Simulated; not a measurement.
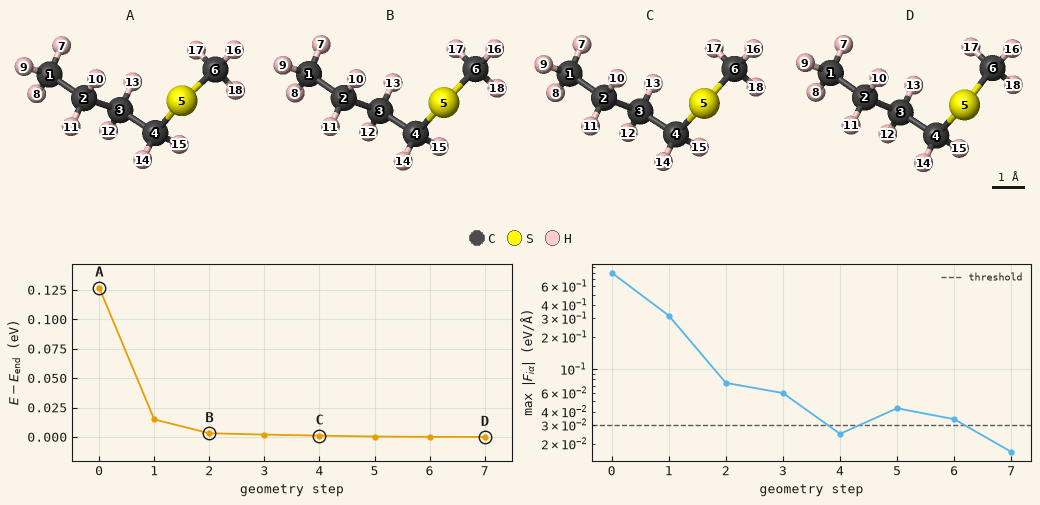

Frames of a relaxation of C₅H₁₂S (coarse preliminary run), marked on the history of the run. Style: ball-and-stick. Shown face on.

The start comes from a force field.

Computed with an electronic-structure code, RKS PBE-D4/def2-SVP.

Input file:
```yaml
crystal:
  periodic: [false, false, false]
  atoms:
    - {symbol: C, position_ang: [1.106340, -0.505360, 2.343420]}
    - {symbol: C, position_ang: [1.195390, -0.263340, 0.842380]}
    - {symbol: C, position_ang: [-0.035980, -0.787500, 0.108760]}
    - {symbol: C, position_ang: [0.035510, -0.530250, -1.388930]}
    - {symbol: S, position_ang: [0.008650, 1.241690, -1.825320]}
    - {symbol: C, position_ang: [-1.762300, 1.586200, -1.626280]}
    - {symbol: H, position_ang: [0.238660, -0.000360, 2.762890]}
    - {symbol: H, position_ang: [1.018080, -1.569230, 2.555000]}
    - {symbol: H, position_ang: [1.995700, -0.129110, 2.842880]}
    - {symbol: H, position_ang: [1.296080, 0.806210, 0.647310]}
    - {symbol: H, position_ang: [2.085340, -0.757010, 0.445210]}
    - {symbol: H, position_ang: [-0.126530, -1.865830, 0.267520]}
    - {symbol: H, position_ang: [-0.932220, -0.318540, 0.522040]}
    - {symbol: H, position_ang: [0.973670, -0.905300, -1.797210]}
    - {symbol: H, position_ang: [-0.794990, -1.001780, -1.915610]}
    - {symbol: H, position_ang: [-1.911490, 2.621930, -1.911940]}
    - {symbol: H, position_ang: [-2.056580, 1.443870, -0.590640]}
    - {symbol: H, position_ang: [-2.333320, 0.933690, -2.281460]}
basis:
  gaussian: {orbitals: def2-SVP}
hamiltonian: {xc: pbe, dispersion: d4}
relax: {f_tol: 0.03, max_steps: 200}
```

Command:
```bash
dft run in.yaml --threads 2 --pin off --events-out ev --progress --plain --max-ram 31744MiB --backend cpu
```

> What happens along the run?

The largest move after the best rigid fit is that of H17, 0.24 Å. By element the largest moves are H 0.24 Å, S 0.16 Å, C 0.11 Å. Near-neighbour distances that change, for instance: C1–H7 1.088 → 1.111 Å, C6–H16 1.085 → 1.107 Å, C4–S5 1.825 → 1.833 Å, C1–C2 1.523 → 1.528 Å. Bond angles that change, for instance: S5–C6–H17 110.1° → 112.4°, H12–C3–H13 107.5° → 105.2°, H14–C4–H15 109.0° → 106.8°. Over 7 geometry steps the energy falls by 0.127 eV. Largest force component: 0.8 eV/Å at the start, 0.017 eV/Å at the end. From step 0 to 2: H18 moves most (0.09 Å), energy −0.124 eV. From step 2 to 4: H17 moves most (0.06 Å), energy −0.002 eV. From step 4 to 7: H17 moves most (0.14 Å), energy −0.001 eV.

```
step  E − E(0), eV  largest force component, eV/Å
   0        0.0000                         0.8009
   1       -0.1121                         0.3174
   2       -0.1238                         0.0742
   3       -0.1250                         0.0596
   4       -0.1259                         0.0247
   5       -0.1266                         0.0429
   6       -0.1269                         0.0339
   7       -0.1270                         0.0167
```

The run behind this (18 atoms in its input) needed 22 s on 2 threads of AMD EPYC 7R13. The host was shared with other jobs. The program was a development build.
